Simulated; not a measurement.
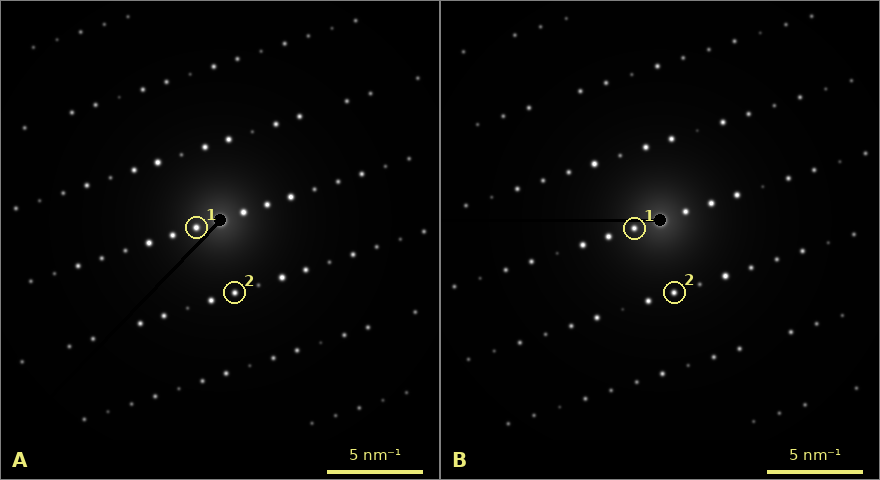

Kinematic electron diffraction patterns (300 kV, B = 0.5 Å², same scale) along [1-10] of the run's own cell, for the start and the end of one relaxation of Nb2H3 with DFT PBE, scalar-relativistic, plane waves, PAW. k mesh 12×12×12. The start is a generated model structure, and the relaxation ends in the nearest stationary point of its symmetry, not necessarily the ground state. Spot 1 is -1 -1 -1 and spot 2 is 0 0 -1 in both.

Start structure:

```
Nb H
1.0
     1.48062    0.85484    6.98043
    -1.48062    0.85484    6.98043
     0.00000   -1.70967    6.98043
Nb H
2 3
Direct
  0.39471 0.39471 0.39471
  0.60529 0.60529 0.60529
  0.00000 0.00000 0.00000
  0.22194 0.22194 0.22194
  0.77806 0.77806 0.77806
```

Which pattern belongs to the start structure, and which to the relaxed one?

B is the start: its cell gives d(1) = 6.980 Å, d(2) = 2.545 Å and an angle of 83.0°. A is the relaxed structure, with d(1) = 7.588 Å (+8.7 %), d(2) = 2.535 Å (-0.4 %) and 83.6°.

Name reflections whose intensity changes strongly on relaxation.

5 5 6 fades out of sight; 4 4 4 goes from 0.41 to 9.7 % of the strongest spot; 4 4 3 goes from 13 to 4.2 % of the strongest spot; 4 4 5 goes from 17 to 34 % of the strongest spot.

What did the relaxation do to the structure and the energy?

The volume changed by +7.6 % to 11.40 Å³ an atom; with the mean shift removed, the atoms moved by up to 0.15 Å relative to the cell; the space group stayed R-3m (No. 166); the free energy fell by 1.8 meV an atom. Relaxed cell: a = 7.776 Å, b = 7.776 Å, c = 7.776 Å, α = 21.84°, β = 21.84°, γ = 21.84°.

Cost: the PBE cell relaxation behind this (5 atoms in its input) took 2.1 min of wall time on one thread of Arm Neoverse V2, with a peak memory of 0.45 GiB. The command was `dft run input.yaml --threads 1 --pin off --max-ram 2560MiB --backend cpu --events-out ev --progress --plain --runs-dir out`. The host was shared, so the time is rough. The program was a development build.
